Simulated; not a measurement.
**CH$_{8}$OSi$_{3}$ (SMILES O=C[SiH]([SiH3])[SiH3]): density, localisation and related maps**

```xyz
13

O    -2.0346    1.3952   -0.3063
C    -1.0029    1.5745   -0.8662
Si    0.3315    0.3914   -0.4831
Si    0.8555    0.4538    1.7659
Si   -0.3167   -1.7355   -0.9724
H    -0.7830    2.3930   -1.5915
H     1.6261    0.7360   -1.2383
H     1.2111    1.8332    2.1812
H     1.9240   -0.4410    2.1337
H    -0.3833    0.0076    2.6015
H    -0.6881   -1.8361   -2.3732
H    -1.4615   -2.1475   -0.1172
H     0.7424   -2.6592   -0.7191
```

Level of theory: SCF B3LYP, Gaussian basis.

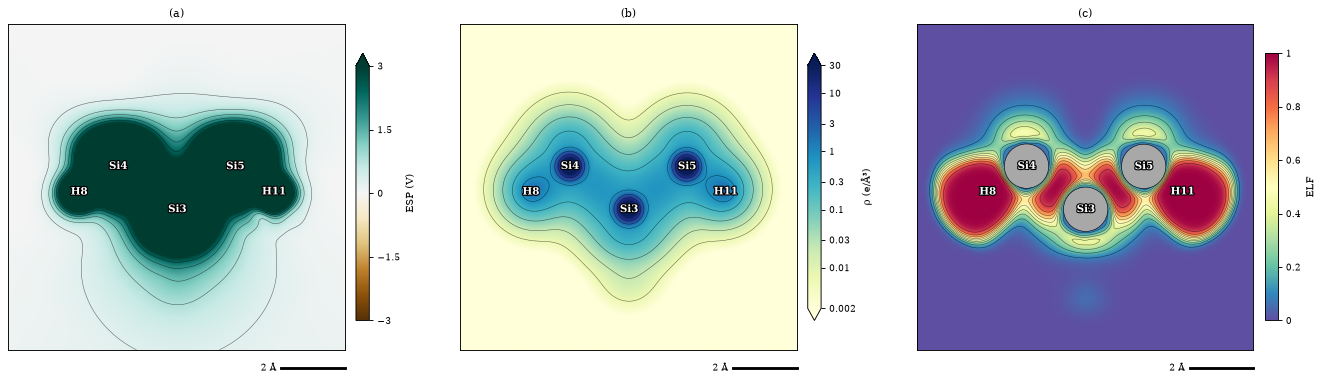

Figure 1. (a) molecular electrostatic potential; (b) electron density; (c) ELF on the plane of atoms Si3, Si5 and H11. Grey discs cover the atomic cores in the ELF map.

Describe what can be read from this map.

Answer.
- Atoms in the plane: Si and H.
- Si–Si (2.28 Å): the density is about 0.69 e/Å³ at the midpoint; the ELF peaks at about 1 between the atoms (localised, covalent bonding).
- Si–H (1.45 Å): the density is about 0.8 e/Å³ at the midpoint; the ELF climbs to about 1 towards the hydrogen, as it does in any bond to H.
- The potential has no marked negative region in this plane.

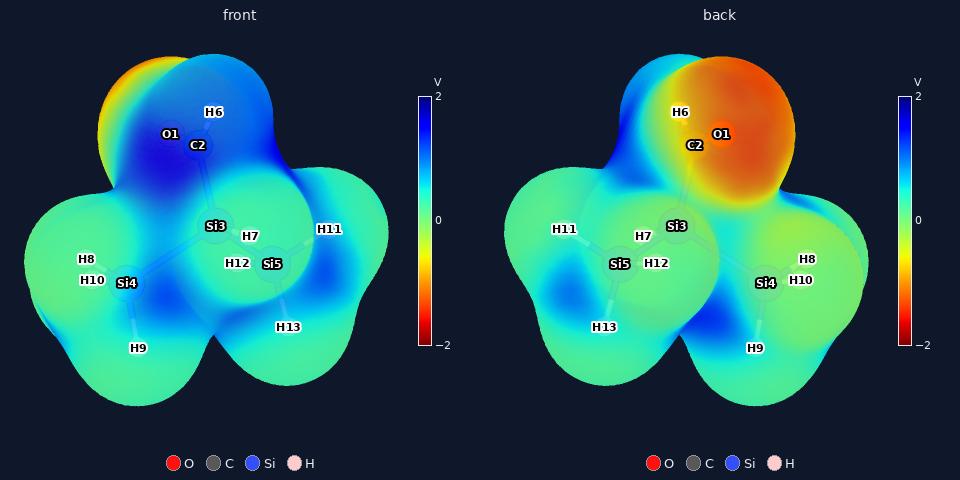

Figure 2. The electrostatic potential painted on the density surface at 0.002 e/bohr³, seen from the front and from behind; red is negative and blue positive.

Which sites attract a positive test charge, and which a negative one?

Answer. A positive charge is drawn to the negative regions and a negative charge to the positive ones. The most negative region (about −1.3 V) lies over O1, the most positive (about +1.5 V) over C2 and Si3. O1 is a likely acceptor of a hydrogen bond.

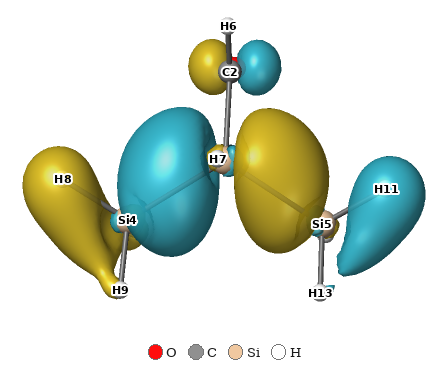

Figure 3. The HOMO−1 at ±0.1 Å⁻³ᐟ² (yellow and cyan are the two phases), seen across its widest extent.

What is the character of this orbital?

Answer. By Hirshfeld shares it lies mainly on Si3 (about 30 %), Si4 (about 25 %) and Si5 (about 20 %). Its energy is −8.02 eV.

The run behind this (13 atoms in its input) took 11 s on one thread of Arm Neoverse V1. The host was shared, so the time is rough. The program was a development build.
